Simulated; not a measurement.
# CmSe: the cost of one run

Program: an electronic-structure code. Level of theory: DFT PBE+U (U_eff = 4 eV on Cm 5f), scalar-relativistic, plane waves, PAW. These are calculated values, not measurements.

15 further runs of the same task are left out: 4 that didn't finish, 11 set aside as unsound or not needed.

**1. The system as given**

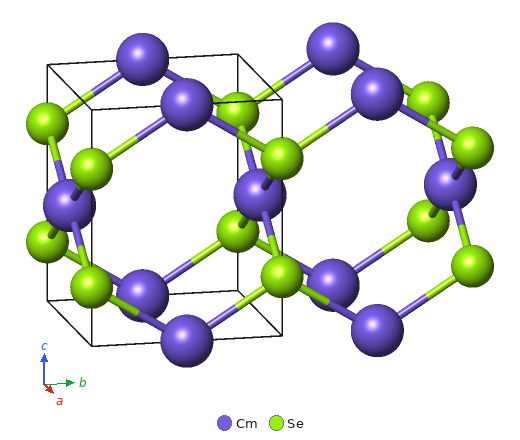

The starting structure, seen slightly off an axis (curium blue, selenium green). 1×2×1 cells are drawn. Atoms on the faces are drawn again on the opposite ones.

Structure file:

```
Cm Se
1.0
     4.84921    0.00000    0.00000
     0.00000    4.84921    0.00000
     0.00000    0.00000    6.03728
Cm Se
2 2
Direct
  0.00000 0.50000 0.00000
  0.50000 0.00000 0.50000
  0.00000 0.00000 0.25000
  0.00000 0.00000 0.75000
```

Starting moments: Cm 7.00 μB.

**2. A coarse mesh, to find the state of the open shells**

File input.yaml:

```yaml
crystal:
  lattice:
    - [4.8492079792, 0.0, 0.0]
    - [0.0, 4.8492079792, 0.0]
    - [0.0, 0.0, 6.0372752979]
  atoms:
    - { symbol: Cm, position: [0.0, 0.5, 0.0], spin: 7.0 }
    - { symbol: Cm, position: [0.5, 0.0, 0.5], spin: 7.0 }
    - { symbol: Se, position: [0.0, 0.0, 0.25] }
    - { symbol: Se, position: [0.0, 0.0, 0.75] }
basis:
  ecutwfc: 420
  ecutrho_ratio: 4
kpoints:
  mp_grid: { grid: [3, 3, 3] }
hamiltonian:
  xc: pbe
  hubbard: { sites: [{ species: Cm, l: f, u_eff: 4.0 }] }
scf:
  occupations: { method: gaussian, width: 0.05 }
output:
  forces: true
  stress: true
  eigenvalues: true
  populations: true
  hubbard: { sites: [{ species: Cm, l: f }] }
magnetization:
  spin_polarized: true
```

**Question.** How long does this run take on 2 threads of an x86-64 CPU, shared host, and how much memory does it need?

About 29 s, with a peak of 0.51 GiB.
